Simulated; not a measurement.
Run report: ZnO, Wannier-function calculation

ZnO (2 atoms in the cell), computed with maximally localised Wannier functions of PBE bands, plane waves, PAW, no spin polarisation.

The structure was built on a prototype by a generator. The geometry comes from this level: r2SCAN. It belongs to a series of runs on one base structure; here: metal d.

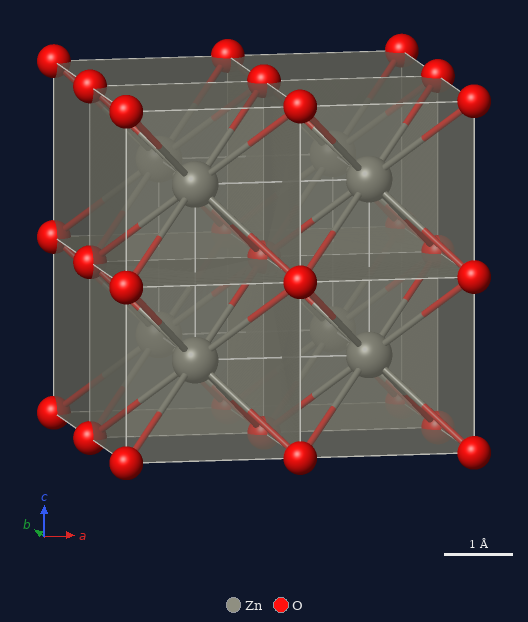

**Figure 1.** The input geometry (polyhedral view of the cell of the calculation, seen slightly off an axis; polyhedra are completed across the faces of the cell). An atom can appear more than once, as a periodic image.

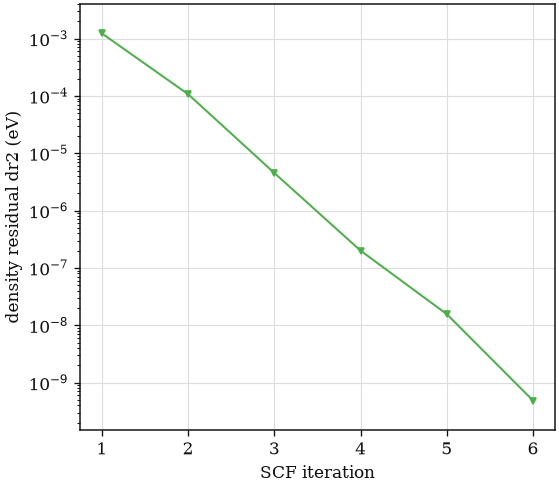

**Figure 2.** Convergence of the self-consistent field: density residual dr2 against the SCF iteration. The residual falls at every step.

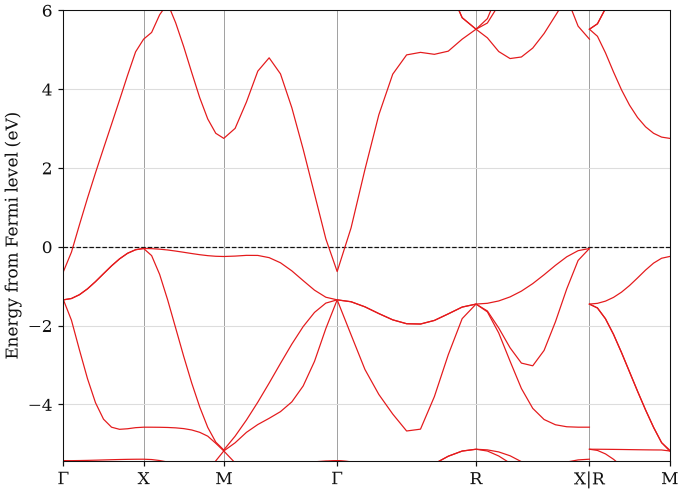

**Figure 3.** Band structure along Γ–X–M–Γ–R–X|R–M, with energies from the Fermi level. Bands cross the Fermi level: a metal at this level of theory.

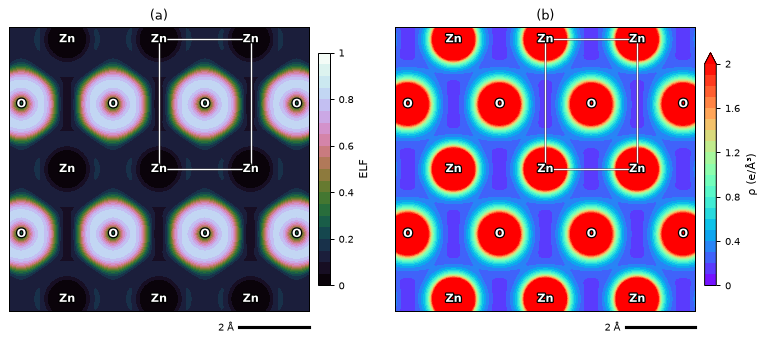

**Figure 4.** (a) ELF; (b) valence charge density (pseudo) on the (101) plane of the conventional cell. Atoms in the plane: Zn and O. Zn–O (2.29 Å): ρ at the midpoint is about 0.31 e/Å³; the ELF peaks at about 0.80 in the valence shell of O, 0.6 Å from its nucleus, and drops to about 0.10 between the two atoms, which marks ionic bonding with no shared pair. Away from the nuclei the density in this plane falls to 0.16 e/Å³ at its lowest. The fields are those of the smooth PAW valence density.

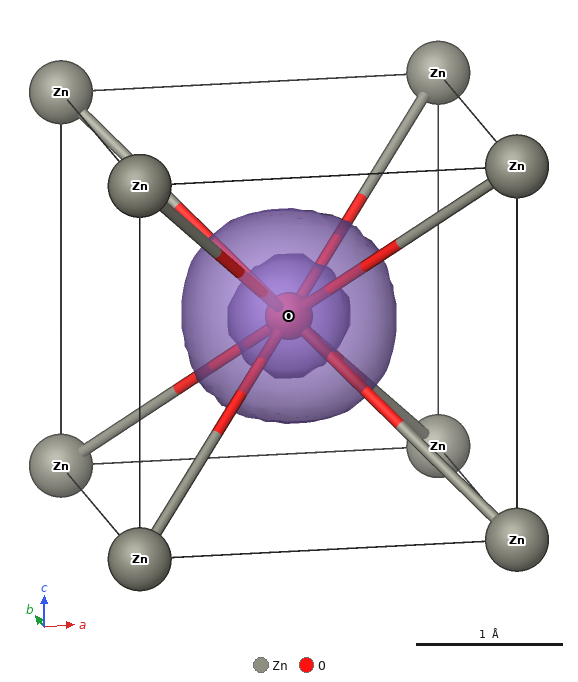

**Figure 5.** Isosurface of the electron localisation function at 0.75 (purple), seen slightly off an axis. Core shells and regions of very low density are left out. Sticks mark near contacts. The outline is the cell set on symmetry axes. Values along the shortest contacts: Zn–O (2.29 Å): the ELF peaks at about 0.80 in the valence shell of O, 0.6 Å from its nucleus, and drops to about 0.10 between the two atoms, as expected for ionic bonding with no shared pair.

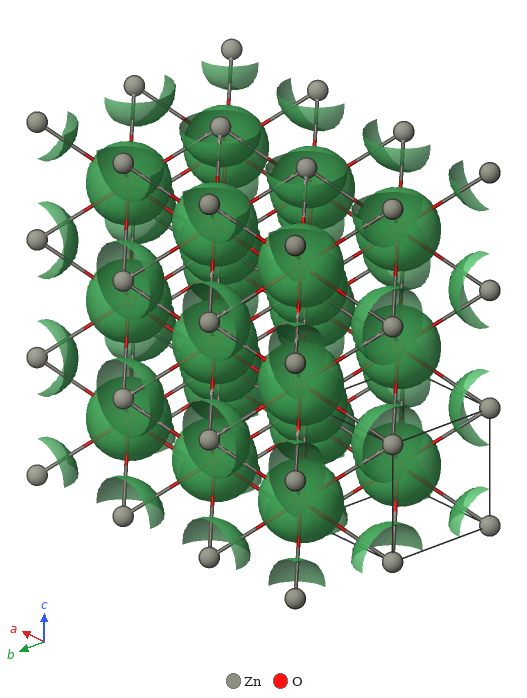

**Figure 6.** Isosurface of the valence electron density at 0.6 e/Å³ (green), seen at an oblique angle. Sticks mark near contacts. The outline is the cell set on symmetry axes. At this value the density breaks into separate islands; it holds about 80 % of the electrons treated as valence. It is pinched off along the Zn–O (2.29 Å) contacts. On the grid the lowest density along these lines, outside the cores, is 0.3 e/Å³ (Zn–O, 2.29 Å).

The input and output of the run follow.

Input file:
```yaml
crystal:
  lattice:
    - [2.646170959, 0.0, 0.0]
    - [0.0, 2.646170959, 0.0]
    - [0.0, 0.0, 2.646170959]
  atoms:
    - { symbol: Zn, position: [0.0, 0.0, 0.0] }
    - { symbol: O, position: [0.5, 0.5, 0.5] }
kpoints:
  mp_grid: { grid: [8, 8, 8] }
  band_path:
    path:
      - [[0.0, 0.0, 0.0], [-4.536165364462e-51, 0.5, -1.287510340734e-69], [0.5, 0.5, 2.426058852881e-35], [0.0, 0.0, 0.0], [0.5, 0.5, 0.5], [-4.536165364462e-51, 0.5, -1.287510340734e-69]]
      - [[0.5, 0.5, 0.5], [0.5, 0.5, 2.426058852881e-35]]
    npoints: 10
hamiltonian:
  xc: pbe
scf:
  occupations: { method: fermi_dirac, width: 0.02 }
  n_extra_bands: 6
output:
  forces: false
  stress: false
  eigenvalues: true
  wannier:
    kmesh: [6, 6, 6]
    projections: [{ species: Zn, l: d, shell: 3 }]
    minimise: true
    write_hr: true
    conv_tol: 1.0e-08
    max_iter: 3000
  write_density: true
  write_potential: true
  elf: true
  volumetric_format: npy
```

File wannier.win:
```
! dft wannier90 interface
! projections by site (counted from 0) and shell: 0 3D
! states of the run's bands (counted from 1): combinations of 2-8
! their least projectability: 0.8263
num_bands = 5
num_wann  = 5
num_iter  = 2000
conv_tol = 1e-8
conv_window = 5
guiding_centres = true
write_hr = true

begin unit_cell_cart
Ang
              2.646170959                      0.0                      0.0
                      0.0              2.646170959                      0.0
                      0.0                      0.0              2.646170959
end unit_cell_cart

begin atoms_frac
Zn                       0.0                      0.0                      0.0
O                        0.5                      0.5                      0.5
end atoms_frac

mp_grid = 6 6 6
```

Run as:
```bash
dft run input.yaml --threads 4 --pin off --max-ram 3686MiB --backend cpu --events-out ev --progress --plain --runs-dir out
```

Log:
```
scf.n_extra_bands = 6 over 9 filled bands (N_el = 18.0): the run solves 15 bands
Engine: dft, aarch64-unknown-linux-gnu
Pseudopotentials: kind: paw
Pseudopotential: Zn, paw, valence charge 12, recommended cutoff 420 eV (normal), Zn.paw
Pseudopotential: O, paw, valence charge 6, recommended cutoff 420 eV (normal), O.paw
Functional definition: PBE
  parameter kappa = 0.804
  parameter beta = 0.06672455060314922
  exchange = pbe_x(kappa = kappa, mu = beta*pi^2/3)
  correlation = pbe_c(beta = beta)
Crystal: 2 atoms, lattice volume = 18.529 Å³
Basis set: ecut = 420 eV, 365 PW (Γ)
Bands: 15, of which v1, the nominal top of the filled ones, is band 9 counted from 1 (8 counted from 0)
Symmetry: 48 space group operations
Space group: Pm-3m (ITA 221), of the structure as read, at distance tolerance 2.6e-5 Å
k-points: 35 of 512
Non-local potential: Zn, projectors of the file, l = 0: 2, l = 1: 2, l = 2: 3, l = 3: 1
Non-local potential: O, projectors of the file, l = 0: 2, l = 1: 2, l = 2: 1
PAW form: soft (Blöchl's): semilocal exchange-correlation on the pseudo side does not see the compensation charge
PAW one-centre angular grid: Zn, 590 points (default); XC on 64 Gauss nodes
PAW one-centre angular grid: O, 110 points (default); XC on 64 Gauss nodes
Initial density: superposition of atomic densities (neutral atoms: chi_scale 0, normalization atom), corrected by the library's trained network
Initial wavefunctions: pseudopotential atomic-orbital guess
Functional: x = pbe(κ = 0.804, μ = 0.2195149727645171), c = pbe(β = 0.06672455060314922)
SCF iter   1: F=—  HF=-3885.367357 eV  |F-HF|=—  |Δ(HF+E_count)|=         —  Δρ=2.87e-3  dr2=1.23e-3  ethr=1.77e-3  ⟨swp⟩=5.1  Hψ=2711  notcnv=0
preconditioner: auto → none  [insulator: Δε(μ)=0.960 eV  Ē_g=19.807 eV  σ=0.020 eV  W_gap=0.89  n_scr=6 (ndim 8)  ℏωp=36.6 eV  f_vac=0.000  D(μ)=0.18/eV (n_scr^D=0)  ε∞_Penn≈4.4]
SCF iter   2: F=—  HF=-3885.367771 eV  |F-HF|=—  |Δ(HF+E_count)|=   4.14e-4  Δρ=8.85e-4  dr2=1.07e-4  ethr=6.82e-6  ⟨swp⟩=2.2  Hψ=1123  notcnv=0  defer=33
SCF iter   3: F=—  HF=-3885.367794 eV  |F-HF|=—  |Δ(HF+E_count)|=   2.31e-5  Δρ=1.95e-4  dr2=4.52e-6  ethr=5.95e-7  ⟨swp⟩=2.5  Hψ=739  notcnv=0  defer=33
SCF iter   4: F=—  HF=-3885.367799 eV  |F-HF|=—  |Δ(HF+E_count)|=   4.40e-6  Δρ=5.51e-5  dr2=2.00e-7  ethr=2.51e-8  ⟨swp⟩=2.3  Hψ=755  notcnv=0  defer=33
iter 5 did not close the SCF: its close was put off for the readings that it lacked (scf_convergence_deferred on its scf_iter line)
SCF iter   5: F=-3885.367799 eV  HF=-3885.367799 eV  |F-HF|=1.81e-8  |Δ(HF+E_count)|=   1.25e-7  Δρ=1.33e-5  dr2=1.56e-8  ethr=1.11e-9  ⟨swp⟩=2.1  Hψ=778  notcnv=0  defer=33
SCF iter   6: F=-3885.367799 eV  HF=-3885.367799 eV  |F-HF|=8.91e-11  |Δ(HF+E_count)|=   3.19e-9  Δρ=2.48e-6  dr2=4.85e-10  ethr=8.65e-11  ⟨swp⟩=3.9  Hψ=1924  notcnv=0
SCF 1 converged in 6 iterations: F = -3885.367799 eV  dr2 = 4.85e-10
  greatest PAW one-centre occupation: 0.991 electrons in one spin orbital (limit 2), on the Zn atom at site 0 (counted from 0), in its partial waves of l = 2
NSCF: frozen V_eff on 62 k-points
NSCF: frozen V_eff on 23 k-points
the Wannier pass solved 23 of the 216 points of its mesh, and has the states at the others by symmetry: states obtained by the crystal's operations at points that were solved too leave a residual of 2.19e-13 eV (read by the count's bands and the next), within 4.76e-6 eV
SCF converged after 6 iterations
Free energy (F): -3885.367799 eV
Harris-Foulkes:  -3885.367799 eV  (|F-HF|=8.91e-11)
Internal energy: -3885.367508 eV  (E = F + TS)
E sigma→0 (E₀):  -3885.367653 eV
Entropy (-TS):   -0.000291 eV (-0.146 meV/atom)
Fermi energy:    11.370960 eV
--- Per-component energies (eV) ---
  E_band       = 93.616736
  E_kinetic    = 306.619704
  E_local      = -1615.953170  (includes V_loc(G=0)·N_el)
  E_nonlocal   = 668.284724
  E_hartree    = 660.909503
  E_xc         = -210.297213
  E_vxc        = -145.478185  (∫ρ·V_xc dr)
  E_paw        = -1991.160406  (= ΣΔE_a)
  E_vpaw       = -441.677793  (= ΣTr[D̂ρ^β])
  E_aug_tail   = 0.002017  (compensation charges beyond the density's cutoff)
  E_ewald      = -1703.772665
  E_smearing   = -0.000291  (= −TS)
  E_closure    = 0.000000  (closes the sum)
  Σ components = -3885.367799   (vs F -3885.367799, Δ=0.00e0)
--- Band table (eV; the first three rows and the last of 35) ---
  k-point 0: bands = ["-7.5143", "4.7525", "4.7525", "5.9442", "5.9442", "5.9442", "10.0251", "10.0251", "10.0251", "10.7431", "25.6413", "25.6413", "29.3029", "29.3029", "29.3029"]
  k-point 1: bands = ["-7.3480", "4.7638", "4.7743", "5.8297", "5.8297", "5.9497", "8.3806", "10.2244", "10.2244", "12.2719", "24.4517", "25.8657", "29.0705", "29.0705", "30.6666"]
  k-point 2: bands = ["-6.9075", "4.4394", "4.8273", "5.5831", "5.5831", "5.9630", "6.9973", "10.6884", "10.6884", "13.8681", "22.1800", "26.5445", "28.4155", "28.4155", "33.6253"]
  k-point 34: bands = ["-4.4283", "3.9806", "3.9806", "3.9806", "6.2346", "6.2346", "9.9177", "9.9177", "9.9177", "16.8916", "16.8916", "16.8916", "21.2538", "32.5595", "32.5595"]
Wannier search: line search 1 of at most 3000: gauge-dependent spread (as the search counts it) 0.1046460 Å², largest recent change 3.3e-3 Å² and fall left 4.9e-7 Å² against conv_tol 1.0e-8 Å², 0 stops escaped
```

File rho_z.tsv:
```
# z_ang	rho[e/angstrom^3]
# format = dft-planar-average/11
# lattice	2.646170959	0.000000000	0.000000000
# lattice	0.000000000	2.646170959	0.000000000
# lattice	0.000000000	0.000000000	2.646170959
# sites	2
# site	30	0.000000000	0.000000000	0.000000000
# site	8	1.323085479	1.323085479	1.323085479
0.000000	2.297432e0
0.147009	1.904421e0
0.294019	1.163418e0
0.441028	6.615152e-1
0.588038	4.773443e-1
0.735047	4.820300e-1
0.882057	6.079904e-1
1.029066	8.035435e-1
1.176076	9.740395e-1
1.323085	1.039998e0
1.470095	9.740395e-1
1.617104	8.035435e-1
1.764114	6.079904e-1
1.911123	4.820300e-1
2.058133	4.773443e-1
2.205142	6.615152e-1
2.352152	1.163418e0
2.499161	1.904421e0
```

File wannier.spreads.toml:
```
omega_i_ang2 = 3.972522344091214
omega_d_ang2 = 0.0000000000000000000000000007194542420813328
omega_od_ang2 = 0.10464550524570569
omega_total_ang2 = 4.077167849336919
least_projectability = 0.826333693448194
b_vectors_match_mmn = true
n_iter = 7
converged = true
rejected_fitted_steps = 0

[[wannier]]
r = [0.0000000000000006357102735490202, 0.00000000000000034977127270260145, 0.0000000000000009107772196643772]
spread = 0.7149169437559614

[[wannier]]
r = [-0.0000000000000002811467477671999, 0.0000000000000005998315458542965, -0.00000000000000015657618129402546]
spread = 0.714985733251915

[[wannier]]
r = [0.00000000000000016564859183514273, -0.00000000000000002968687241003681, -0.0000000000000005149589641525212]
spread = 0.8824211708133397

[[wannier]]
r = [-0.0000000000000010992505859704188, -0.0000000000000009520288198492418, -0.0000000000000006874592038019392]
spread = 0.8824220007564527

[[wannier]]
r = [-0.0000000000000004462095705617879, 0.0000000000000013930004092695488, -0.0000000000000006608670601521619]
spread = 0.8824220007592096

[[curvature_check]]
after_line_search = 7
omega_tilde_before_ang2 = 0.10464550524570569
krylov_steps = 29
lowest_ritz_value_ang2 = 3.962505794289781e-8
residual_ang2 = 5.579776013050429e-17
settled = true
outcome = "no-negative-curvature"
```

Summary:

- outcome: converged
- space group (tolerance 0.01 Å): Pm-3m (221)
- electrons treated: 18
- free energy: −3885.3678 eV
- total spread of the Wannier functions: 4.077 Å²
- Fermi energy: 11.371 eV
- band gap: none (metallic)
- hardware: 4 threads of Arm Neoverse V1, 24 GiB of memory available, shared host
- wall time: 0.77 s (CPU time 2.2 s)
- peak memory: 0.27 GiB
